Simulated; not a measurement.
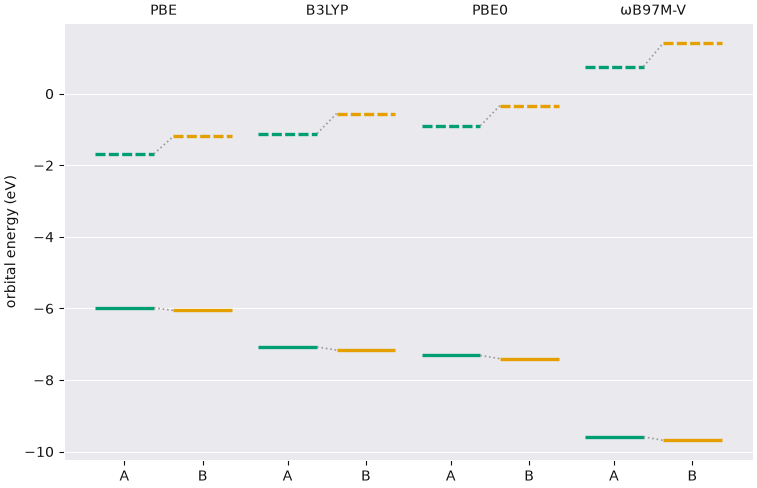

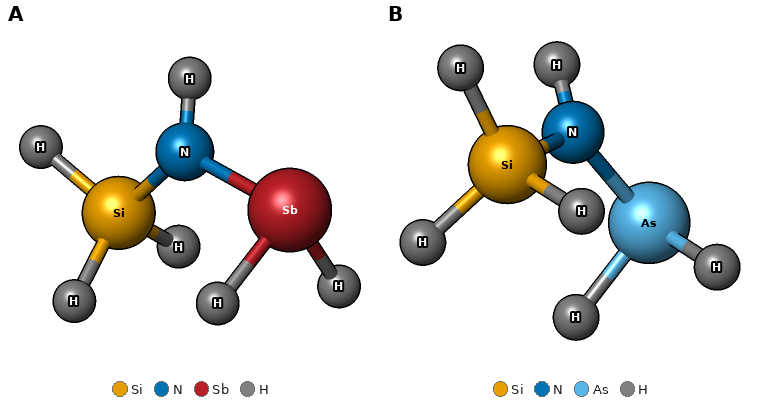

One change: A, SiSbNH₆ (SMILES [SiH3][NH][SbH2]), becomes B, SiAsNH₆ (SMILES [SiH3]N[AsH2]). SbH₂ on N is replaced by AsH₂. HOMO (solid) and LUMO (dashed) computed in def2-TZVPP at PBE0-D4/def2-TZVP geometries, both minima by their frequencies, gas phase. Empty levels above zero depend strongly on the basis.

Question: What does the change do to HOMO and LUMO?

Answer: PBE: the HOMO falls by 0.07 eV, the LUMO rises by 0.49 eV, and the separation goes from 4.30 to 4.86 eV. B3LYP: the HOMO falls by 0.09 eV, the LUMO rises by 0.56 eV, and the separation goes from 5.96 to 6.61 eV. PBE0: the HOMO falls by 0.09 eV, the LUMO rises by 0.56 eV, and the separation goes from 6.42 to 7.07 eV. ωB97M-V: the HOMO falls by 0.10 eV, the LUMO rises by 0.65 eV, and the separation goes from 10.35 to 11.10 eV.

Question: Do the functionals agree on the effect?

Answer: They agree on the direction for both levels; the HOMO shift lies between −0.10 and −0.07 eV and the LUMO shift between 0.49 and 0.65 eV, while the separations themselves differ by up to 6.2 eV between functionals.

Known limits of this run: core potentials past krypton; spin-orbit coupling is left out, and with Sb it can shift these values.
